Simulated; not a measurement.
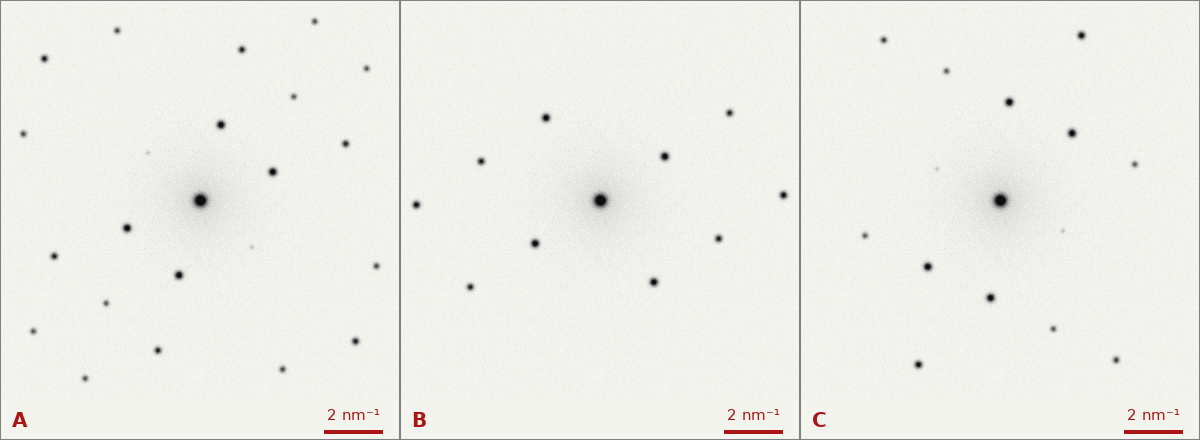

Computed electron diffraction patterns, 120 kV, single scattering only, B = 0.5 Å².

All three come from RaSe, space group P6_3/mmc (No. 194), a = 4.710 Å, c = 8.289 Å (hexagonal axes). Structure: coordinates from a relaxation at fixed volume with DFT PBE, scalar-relativistic, plane waves, PAW; the starting structure was generated, so it need not be a known form of this composition.

Assign the zone axes [101], [201], [311] to A, B and C.

Answer. A is [101]: centred rectangular net of 0 1 0 (weak) at d = 4.08 Å and 1 0 -1 at d = 3.66 Å, at 63.3°. B is [311]: oblique net of 0 1 -1 at d = 3.66 Å and -1 1 2 at d = 2.91 Å, at 89.4°. C is [201]: centred rectangular net of 0 1 0 (weak) at d = 4.08 Å and 1 0 -2 at d = 2.91 Å, at 69.1°.

Time and hardware: the PBE fixed-volume relaxation behind this (4 atoms in its input) took 15 s (wall time) on 2 threads of Intel Xeon Platinum 8488C (Sapphire Rapids), with a peak memory of 0.93 GiB. The host was shared with other jobs. The program was a development build.
